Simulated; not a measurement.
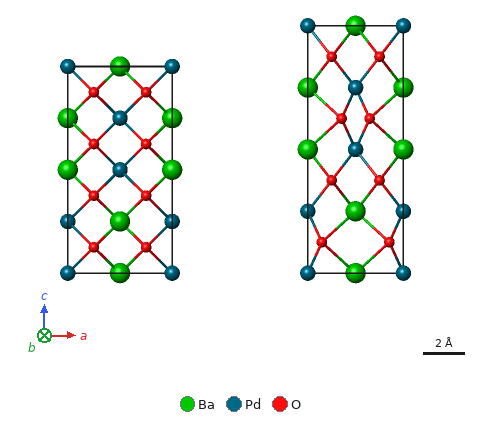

Two geometries of a crystal of BaPdO₂ (built on the GaCuS2-122 type type), drawn at one scale. One is the start of a relaxation, the other its converged end. Style: ball-and-stick. Shown: the conventional cell (2 times the calculation's cell), along the b axis. Lengths and directions refer to the drawn axes.

These are results of DFT, PBEsol, plane waves, PAW, not measurements. Set-up: plane-wave cutoff 420 eV; k-point mesh 6 × 6 × 6; occupations fermi dirac; smearing width 0.03 eV; no spin polarisation; cell and atoms relaxed; force threshold 0.01 eV/Å; at most 120 steps.

> Which geometry has the lower energy?

The right one is the relaxed one. The largest moves relative to the cell, 0.49 Å, are those of O atoms. Ba and Pd stay in place. The drawn cell changes as follows: a = b 5.189 → 4.753 Å (−8.4 %), c 10.273 → 12.297 Å (+19.7 %); the volume changes by +0.4 %. Some distances before and after: Ba–O 2.240 → 2.567 Å, Ba–Pd 3.669 → 3.361 Å, O–Pd 2.239 → 2.065 Å. Among the angles between lasting bonds that change: Pd–O–Pd 109.2° → 140.5°, O–Pd–O 110.0° → 83.8°, Ba–O–Pd 110.0° → 92.4°. The space group stays I-42d (No. 122). After 12 accepted moves (15 points after the start) the energy has fallen by 487 meV per atom. The largest force component goes from 3.8 to 0.00076 eV/Å. The pressure goes from 10.92 to −0.02 GPa. The SCF was repeated 3 times at an unchanged geometry on a basis and grid sized afresh for the cell, which shifted the energy by 19.6 meV per atom at most. Cost: 110 s on 2 threads of AMD EPYC 7R13 Processor (Zen 3), with other jobs on the host, peak memory 0.65 GiB.
